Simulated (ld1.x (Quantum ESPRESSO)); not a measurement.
# Gallium: generating and testing an ultrasoft potential

Do these settings give a usable potential? It is generated, then checked for transferability, scattering, ghosts and hardness.

The numbers are computed with ld1.x (Quantum ESPRESSO) 7.5 (PBE, scalar-relativistic, spin-unpolarised reference atom).

**1. The atom and the settings**

Typed settings, in words:

| Quantity | Value |
| --- | --- |
| element | gallium (Ga, Z = 31) |
| type | ultrasoft |
| frozen core | [Ne] 3s2 |
| valence charge | 19 |
| reference configuration | 3p6 3d10 4s2 4p0 (charge +1) |
| partial waves | 4s (bound): rcut 1.35, rcutus 1.80 bohr; 4s channel at 1.05 Ry: rcut 1.35, rcutus 1.80 bohr; 3p (bound): rcut 1.05, rcutus 1.35 bohr; 4p (bound, empty): rcut 1.05, rcutus 1.35 bohr; 3d (bound): rcut 0.75, rcutus 0.80 bohr; 3d channel at 1.95 Ry: rcut 0.75, rcutus 0.80 bohr |
| local potential | all-electron potential smoothed inside 1.10 bohr (lloc = -1) |
| core correction | Bessel-smoothed model core inside 0.60 bohr |
| augmentation charge | built from norm-conserving waves at rcut, not smoothed further |

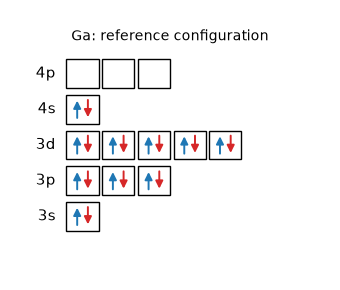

The outer shells as boxes. The arrows follow Hund's rule for the drawing; the calculation itself is spin-unpolarised.

**2. Generating the potential**

File Ga.in:

```
 &input
   title='Ga', zed=31., rel=1, dft='PBE', iswitch=3,
   config='[Ar] 3d10 4s2 4p0',
   nld=3, rlderiv=1.95, eminld=-10.0, emaxld=5.0, deld=0.04
 /
 &inputp
   pseudotype=3, tm=.true., lloc=-1, rcloc=1.10,
   nlcc=.true., new_core_ps=.true., rcore=0.60,
   file_pseudopw='Ga.UPF', file_wfcaegen='ae.wfc', file_wfcncgen='nc.wfc', file_beta='beta', file_chi='chi', file_wfcusgen='us.wfc'
 /
6
4S  1  0   2.00   0.00  1.35  1.80  0.0
4S  1  0   0.00   1.05  1.35  1.80  0.0
3P  2  1   6.00   0.00  1.05  1.35  0.0
4P  3  1   0.00   0.00  1.05  1.35  0.0
3D  3  2  10.00   0.00  0.75  0.80  0.0
3D  3  2   0.00   1.95  0.75  0.80  0.0
 &test
   configts(1)='3p6 3d10 4s2 4p0'
 /
```

Launch:

```
ld1.x < Ga.in > Ga.out
```

The output, Ga.out (without the banner and most projector matrices):

```text
     Program LD1 v.7.5
     --------------------------- All-electron run ----------------------------

     Ga
     scalar relativistic calculation

     atomic number is 31.00
     dft =PBE   lsd =0 sic =0 latt =0  beta=0.20 tr2=1.0E-14
     Exchange-correlation= PBE
                           (   1   4   3   4   0   0   0)
     mesh =1205 r(mesh) = 101.09016 a.u. xmin = -7.00 dx = 0.01250
     1 Ry =  13.60569312 eV, c = 137.03599908

     n l     nl                  e(Ry)          e(Ha)          e(eV)
     1 0     1S 1( 2.00)      -752.5018      -376.2509    -10238.3081
     2 0     2S 1( 2.00)       -93.3869       -46.6935     -1270.5938
     2 1     2P 1( 6.00)       -81.3714       -40.6857     -1107.1147
     3 0     3S 1( 2.00)       -11.4956        -5.7478      -156.4063
     3 1     3P 1( 6.00)        -7.8749        -3.9375      -107.1435
     3 2     3D 1(10.00)        -2.0155        -1.0077       -27.4221
     4 0     4S 1( 2.00)        -1.2003        -0.6002       -16.3315
     4 1     4P 1( 0.00)        -0.6665        -0.3332        -9.0678

     final scf error:  8.5E-16 reached in  30 iterations

     Etot =   -3887.461073 Ry,   -1943.730537 Ha,  -52891.602393 eV

     Ekin =    3953.595456 Ry,    1976.797728 Ha,   53791.406505 eV
     Encl =   -9350.328861 Ry,   -4675.164431 Ha, -127217.705088 eV
     Eh   =    1659.851181 Ry,     829.925591 Ha,   22583.425801 eV
     Exc  =    -150.578849 Ry,     -75.289425 Ha,   -2048.729611 eV

     normalization and overlap integrals

     s(1S/1S) =  1.000000  <r> =   0.0486  <r2> =    0.0032  r(max) =   0.0319
     s(2S/2S) =  1.000000  <r> =   0.2178  <r2> =    0.0560  r(max) =   0.1833
     s(2P/2P) =  1.000000  <r> =   0.1907  <r2> =    0.0446  r(max) =   0.1464
     s(3S/3S) =  1.000000  <r> =   0.6519  <r2> =    0.4907  r(max) =   0.5647
     s(3P/3P) =  1.000000  <r> =   0.6792  <r2> =    0.5443  r(max) =   0.5647
     s(3D/3D) =  1.000000  <r> =   0.8075  <r2> =    0.8524  r(max) =   0.5305
     s(4S/4S) =  1.000000  <r> =   2.2170  <r2> =    5.6519  r(max) =   1.8515
     s(4P/4P) =  1.000000  <r> =   2.8611  <r2> =    9.5287  r(max) =   2.3187

     ------------------------ End of All-electron run ------------------------

     --------------------- Generating US pseudopotential ---------------------

      Generating local potential from pseudized AE potential:
      Matching radius rcloc =   1.1000

      Local pseudo, rcloc= 1.095 Estimated cut-off energy=    20.28 Ry

      Computing core charge for nlcc:

       r > 0.60 : true rho core
      Core charge pseudized with two Bessel functions
      Integrated core pseudo-charge :   2.75

      Wfc   4S  rcut= 1.338  Using Troullier-Martins method
      Wfc-us  4S rcutus= 1.806  Estimated cut-off energy=    13.51 Ry

      Wfc   4S  rcut= 1.338  Using Troullier-Martins method
      Wfc-us  4S rcutus= 1.806  Estimated cut-off energy=    17.56 Ry

      Wfc   3P  rcut= 1.042  Using Troullier-Martins method
      Wfc-us  3P rcutus= 1.338  Estimated cut-off energy=    48.43 Ry

      Wfc   4P  rcut= 1.042  Using Troullier-Martins method
      Wfc-us  4P rcutus= 1.338  Estimated cut-off energy=    92.09 Ry

      Wfc   3D  rcut= 0.753  Using Troullier-Martins method
      Wfc-us  3D rcutus= 0.791  Estimated cut-off energy=   181.75 Ry

      Wfc   3D  rcut= 0.753  Using Troullier-Martins method
      Wfc-us  3D rcutus= 0.791  Estimated cut-off energy=   202.96 Ry

     ------------------- End of pseudopotential generation -------------------

     [... the all-electron block is printed once more ...]


     Computing logarithmic derivative in   1.95870
     Computing logarithmic derivative in   1.95870
     Computing the partial wave expansion
     R is outside the sphere for l=    0 j= 0.00
     R is outside the sphere for l=    0 j= 0.00
     R is outside the sphere for l=    1 j= 0.00
     R is outside the sphere for l=    1 j= 0.00
     R is outside the sphere for l=    2 j= 0.00
     R is outside the sphere for l=    2 j= 0.00

     ---------------------- Testing the pseudopotential ----------------------

     Ga
     scalar relativistic calculation

     atomic number is 31.00   valence charge is 19.00
     dft =PBE   lsd =0 sic =0 latt =0  beta=0.20 tr2=1.0E-14
     mesh =1205 r(mesh) = 101.09016 xmin = -7.00 dx = 0.01250

     n l     nl             e AE (Ry)        e PS (Ry)    De AE-PS (Ry)
     2 1     3P   1( 6.00)       -7.87490       -7.87490       -0.00000
     3 2     3D   1(10.00)       -2.01549       -2.01550        0.00001
     1 0     4S   1( 2.00)       -1.20034       -1.20034        0.00000
     3 1     4P   1( 0.00)       -0.66647       -0.54058       -0.12590  !

     eps = 1.1E-15  iter =  4

     Etot =   -3887.461073 Ry,   -1943.730537 Ha,  -52891.602393 eV
     Etotps =  -410.080031 Ry,    -205.040016 Ha,   -5579.423061 eV

     Ekin =     177.914459 Ry,      88.957229 Ha,    2420.649528 eV
     Encl =    -878.673588 Ry,    -439.336794 Ha,  -11954.963192 eV
     Ehrt =     344.745091 Ry,     172.372546 Ha,    4690.495916 eV
     Ecxc =     -48.118954 Ry,     -24.059477 Ha,    -654.691717 eV
     (Ecc =      -4.806197 Ry,      -2.403098 Ha,     -65.391639 eV)
     Epseu=      -5.947040 Ry,      -2.973520 Ha,     -80.913596 eV

     ---------------------- End of pseudopotential test ----------------------
```

Run time: 2.4 s. Hardware: 1 thread of Intel Xeon 6975P-C, shared host. (Generation and the later configuration tests together.)

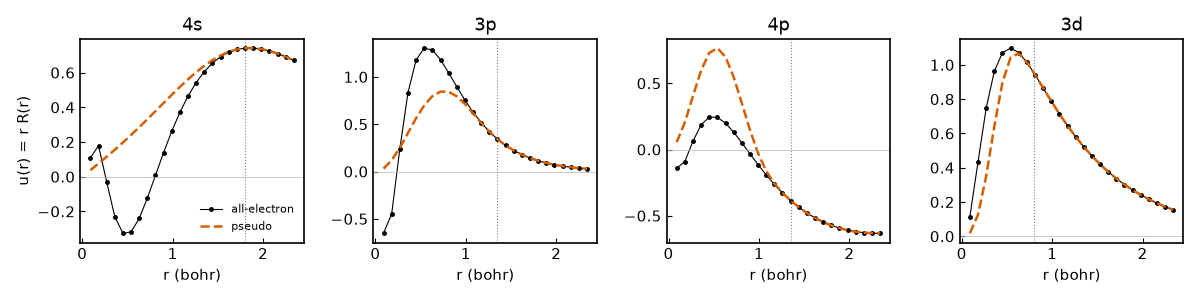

All-electron and pseudo partial waves (4s, 3p, 4p, 3d), with the matching radii dotted. The curves join 26 sampled radii, too few to resolve the innermost nodes.

**3. Testing the new file in other configurations**

File Ga.test.in:

```
 &input
   title='Ga', zed=31., rel=1, dft='PBE', iswitch=2,
   config='[Ar] 3d10 4s2 4p0'
 /
 &test
   file_pseudo='Ga.UPF', nconf=8,
   configts(1)='3p6 3d10 4s2 4p0',
   configts(2)='3p6 3d10 4s2 4p1',
   configts(3)='3p6 3d10 4s1 4p0',
   configts(4)='3p6 3d10 4s0 4p0',
   configts(5)='3p6 3d10 4s2 4p0.5',
   configts(6)='3p6 3d10 4s0 4p3',
   configts(7)='3p5 3d10 4s2 4p1',
   configts(8)='3p6 3d10 4s1 4p2'
 /
```

Launch:

```
ld1.x < Ga.test.in > Ga.test.out
```

Ga.test.out, the pseudopotential blocks, each with the warnings that came before it:

```text
     ---------------------- Testing the pseudopotential ----------------------

     Ga
     scalar relativistic calculation

     atomic number is 31.00   valence charge is 19.00
     dft =PBE   lsd =0 sic =0 latt =0  beta=0.20 tr2=1.0E-14
     mesh =1205 r(mesh) = 101.09016 xmin = -7.00 dx = 0.01250

     n l     nl             e AE (Ry)        e PS (Ry)    De AE-PS (Ry)
     2 1     3P   1( 6.00)       -7.87490       -7.87490       -0.00000
     3 2     3D   1(10.00)       -2.01549       -2.01550        0.00001
     1 0     4S   1( 2.00)       -1.20034       -1.20034        0.00000
     3 1     4P   1( 0.00)       -0.66647       -0.54058       -0.12590  !

     eps = 1.1E-15  iter =  4

     Etot =   -3887.461073 Ry,   -1943.730537 Ha,  -52891.602393 eV
     Etotps =  -410.080031 Ry,    -205.040016 Ha,   -5579.423061 eV

     Ekin =     177.914459 Ry,      88.957229 Ha,    2420.649528 eV
     Encl =    -878.673588 Ry,    -439.336794 Ha,  -11954.963192 eV
     Ehrt =     344.745091 Ry,     172.372546 Ha,    4690.495916 eV
     Ecxc =     -48.118954 Ry,     -24.059477 Ha,    -654.691717 eV
     (Ecc =      -4.806197 Ry,      -2.403098 Ha,     -65.391639 eV)
     Epseu=      -5.947040 Ry,      -2.973520 Ha,     -80.913596 eV

     ---------------------- End of pseudopotential test ----------------------

     ---------------------- Testing the pseudopotential ----------------------

     Ga
     [...]
     n l     nl             e AE (Ry)        e PS (Ry)    De AE-PS (Ry)
     2 1     3P   1( 6.00)       -7.26602       -7.36028        0.09427  !
     3 2     3D   1(10.00)       -1.40782       -1.50033        0.09251  !
     1 0     4S   1( 2.00)       -0.65769       -0.71977        0.06208  !
     3 1     4P   1( 1.00)       -0.18956       -0.14956       -0.04000  !

     eps = 1.0E-14  iter = 21

     Etot =   -3887.879138 Ry,   -1943.939569 Ha,  -52897.290452 eV
     Etotps =  -410.417209 Ry,    -205.208604 Ha,   -5584.010595 eV
     dEtot_ae =      -0.418065 Ry
     dEtot_ps =      -0.337178 Ry,   Delta E=      -0.080887 Ry

     [...]
     ---------------------- End of pseudopotential test ----------------------

     ---------------------- Testing the pseudopotential ----------------------

     Ga
     [...]
     n l     nl             e AE (Ry)        e PS (Ry)    De AE-PS (Ry)
     2 1     3P   1( 6.00)       -8.76072       -8.75543       -0.00529  !
     3 2     3D   1(10.00)       -2.89274       -2.88867       -0.00407
     1 0     4S   1( 1.00)       -1.91606       -1.91700        0.00094
     3 1     4P   1( 0.00)       -1.30377       -1.11225       -0.19151  !

     eps = 5.5E-17  iter = 12

     Etot =   -3885.908206 Ry,   -1942.954103 Ha,  -52870.474558 eV
     Etotps =  -408.526595 Ry,    -204.263298 Ha,   -5558.287489 eV
     dEtot_ae =       1.552867 Ry
     dEtot_ps =       1.553436 Ry,   Delta E=      -0.000569 Ry

     [...]
     ---------------------- End of pseudopotential test ----------------------

     ---------------------- Testing the pseudopotential ----------------------

     Ga
     [...]
     n l     nl             e AE (Ry)        e PS (Ry)    De AE-PS (Ry)
     2 1     3P   1( 6.00)       -9.73803       -9.72609       -0.01195  !
     3 2     3D   1(10.00)       -3.85756       -3.84833       -0.00923  !
     1 0     4S   1( 0.00)       -2.68834       -2.69106        0.00272
     3 1     4P   1( 0.00)       -1.99942       -1.72862       -0.27080  !

     eps = 3.6E-15  iter =  7

     Etot =   -3883.609747 Ry,   -1941.804873 Ha,  -52839.202424 eV
     Etotps =  -406.226174 Ry,    -203.113087 Ha,   -5526.988661 eV
     dEtot_ae =       3.851327 Ry
     dEtot_ps =       3.853857 Ry,   Delta E=      -0.002531 Ry

     [...]
     ---------------------- End of pseudopotential test ----------------------

     ---------------------- Testing the pseudopotential ----------------------

     Ga
     [...]
     n l     nl             e AE (Ry)        e PS (Ry)    De AE-PS (Ry)
     2 1     3P   1( 6.00)       -7.54816       -7.59776        0.04960  !
     3 2     3D   1(10.00)       -1.68964       -1.73810        0.04845  !
     1 0     4S   1( 2.00)       -0.91338       -0.94466        0.03128  !
     3 1     4P   1( 0.50)       -0.41320       -0.33311       -0.08010  !

     eps = 7.1E-15  iter = 19

     Etot =   -3887.729917 Ry,   -1943.864958 Ha,  -52895.260192 eV
     Etotps =  -410.297828 Ry,    -205.148914 Ha,   -5582.386342 eV
     dEtot_ae =      -0.268843 Ry
     dEtot_ps =      -0.217797 Ry,   Delta E=      -0.051046 Ry

     [...]
     ---------------------- End of pseudopotential test ----------------------

     Warning: n=3, l=2 expected 0 nodes, found 1
     ---------------------- Testing the pseudopotential ----------------------

     Ga
     [...]
     n l     nl             e AE (Ry)        e PS (Ry)    De AE-PS (Ry)
     2 1     3P   1( 6.00)       -7.53707       -7.80059        0.26352  !
     3 2     3D   1(10.00)       -1.67078       -1.92767        0.25689  !
     1 0     4S   1( 0.00)       -0.80735       -0.96243        0.15507  !
     3 1     4P   1( 3.00)       -0.29537       -0.27938       -0.01599  !

     eps = 1.7E-15  iter = 23

     Etot =   -3886.896388 Ry,   -1943.448194 Ha,  -52883.919460 eV
     Etotps =  -409.159519 Ry,    -204.579759 Ha,   -5566.898849 eV
     dEtot_ae =       0.564685 Ry
     dEtot_ps =       0.920513 Ry,   Delta E=      -0.355828 Ry

     [...]
     ---------------------- End of pseudopotential test ----------------------

     ---------------------- Testing the pseudopotential ----------------------

     Ga
     [...]
     n l     nl             e AE (Ry)        e PS (Ry)    De AE-PS (Ry)
     2 1     3P   1( 5.00)       -8.69183       -8.83400        0.14218  !
     3 2     3D   1(10.00)       -2.76390       -2.90990        0.14600  !
     1 0     4S   1( 2.00)       -1.42644       -1.49150        0.06506  !
     3 1     4P   1( 1.00)       -0.81928       -0.68281       -0.13648  !

     eps = 1.0E-15  iter = 25

     Etot =   -3879.926213 Ry,   -1939.963106 Ha,  -52789.085391 eV
     Etotps =  -402.342949 Ry,    -201.171475 Ha,   -5474.154698 eV
     dEtot_ae =       7.534861 Ry
     dEtot_ps =       7.737082 Ry,   Delta E=      -0.202221 Ry

     [...]
     ---------------------- End of pseudopotential test ----------------------

     ---------------------- Testing the pseudopotential ----------------------

     Ga
     [...]
     n l     nl             e AE (Ry)        e PS (Ry)    De AE-PS (Ry)
     2 1     3P   1( 6.00)       -7.40821       -7.58625        0.17804  !
     3 2     3D   1(10.00)       -1.54605       -1.72032        0.17426  !
     1 0     4S   1( 1.00)       -0.73819       -0.84873        0.11054  !
     3 1     4P   1( 2.00)       -0.24611       -0.21882       -0.02729  !

     eps = 1.6E-15  iter = 28

     Etot =   -3887.398627 Ry,   -1943.699314 Ha,  -52890.752772 eV
     Etotps =  -409.816337 Ry,    -204.908169 Ha,   -5575.835319 eV
     dEtot_ae =       0.062446 Ry
     dEtot_ps =       0.263694 Ry,   Delta E=      -0.201248 Ry

     [...]
     ---------------------- End of pseudopotential test ----------------------
```

The tests as a table, with energies relative to 3p6 3d10 4s2 4p0. A star marks tests that logged a warning.

```csv
valence configuration,charge,ΔE all-electron (eV),error AE − PS (meV)
3p6 3d10 4s2 4p1,0,-5.688,-1101
3p6 3d10 4s1 4p0,+2,21.128,-7.7
3p6 3d10 4s0 4p0,+3,52.400,-34
3p6 3d10 4s2 4p0.5,+0.5,-3.658,-695
3p6 3d10 4s0 4p3 *,0,7.683,-4841
3p5 3d10 4s2 4p1,+1,102.517,-2751
3p6 3d10 4s1 4p2,0,0.850,-2738
```

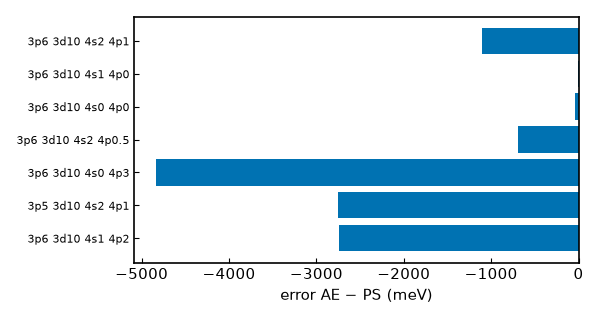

Error of the potential in each test configuration.

**4. Does it scatter like the atom?**

Taken from the files of the generation run. The phase is arctan(r·u′/u) with u = r·R, unwrapped, with energies in Ry. A pole is an energy at which the radial function vanishes at the test radius. The pseudo phase is shifted by a multiple of π to meet the all-electron one at the reference energy. Levels narrower than the energy grid can be missing from the poles. Left out: p, where the overlap operator is not positive , so their phases aren't trusted. The last column is the largest difference on the grid between −1 and +1 Ry.

| channel | radius (bohr) | reference (Ry) | poles AE | poles PS | window around the reference with phases within 0.05 rad (Ry) | largest difference near zero (rad) |
| --- | --- | --- | --- | --- | --- | --- |
| s | 1.96 | -1.20 | 2.44 | -3.90, 2.45 | above -3.9 | 0.000 |
| d | 1.96 | -2.02 | -1.83 | -1.83 | the whole range | 0.000 |

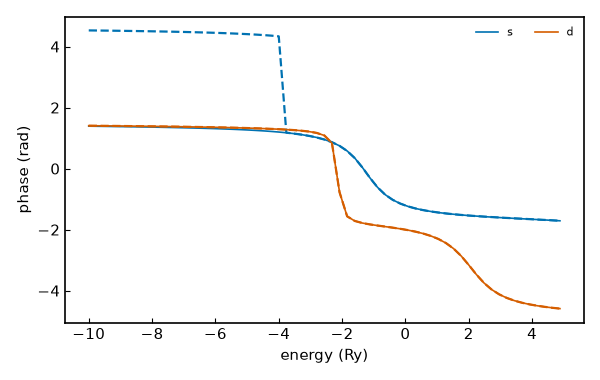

All-electron (solid) and pseudo (dashed) phases against energy.

**5. Plane-wave convergence, by spherical Bessel functions**

A separate test, outside the generator: the pseudo-atom's Hamiltonian at the reference potential is diagonalised in spherical Bessel functions j_l(qr) that vanish at 20 bohr, with q² up to the cutoff.

No cutoffs are read. The overlap operator is not positive in p (lowest eigenvalue -0.103), so the test is not defined there. Ghost test: ghost state, bound below the all-electron valence or empty levels of the same l: s at -53.7 eV (p not tested).

**6. What came out**

```
                                                quantity                                                         value
                                                 cutoffs                                                not determined
                                            bound ghosts                                                s at -53.69 eV
                            largest test error (AE − PS)  -4841 meV, for 3p6 3d10 4s0 4p3 (this test logged a warning)
largest phase difference near zero energy, channels read                                                     0.000 rad
         lowest eigenvalue of the overlap (Bessel basis)                                                    -0.103 (p)
```

It has a bound ghost (s), a state that the atom doesn't have, and that rules the file out. The overlap operator is not positive definite in p, so a plane-wave run would break down once the basis is large enough. By total energies transferability is poor: the largest error is 4841 meV on 7.7 eV, for 3p6 3d10 4s0 4p3. No cutoffs are read. Near zero energy the phases of the channels with partial waves that could be evaluated agree within 0.001 rad. The pseudo curves have a pole with no partner nearby in the atom's: s at -3.90 Ry. These are tests on the free atom; a crystal test is still owed.
